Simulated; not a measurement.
# GeCl₂: zone-centre modes as displacements

GeCl₂, hexagonal, space group P6̄m2 (No. 187). The arrows show how the atoms move in one of the vibrations at the zone centre; half a period later all arrows turn round. Modes computed with PBEsol by linear response (a plane-wave cutoff of 420 eV and 6 × 6 × 4 k-points), at the computed lattice constants.

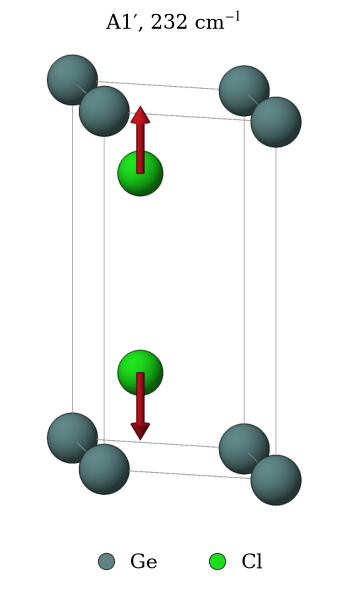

The A1′ mode at 232 cm⁻¹: the Ge atom stays at rest and the Cl atoms move. It is seen in Raman scattering.

Away from the zone centre this structure has imaginary frequencies with PBEsol, so it isn't stable at this level.

This is a hypothetical crystal: its structure was drawn up for calculations, not measured. Its layers are held together partly by dispersion forces, which PBEsol leaves out, so spacings and soft modes between them are uncertain.

Run time: 4.3 min on 4 threads of Arm Neoverse V1, shared host (DFPT phonons and Raman tensors, PBEsol, GeCl2, 3 atoms, k-mesh 6×6×4, cutoff 420 eV).
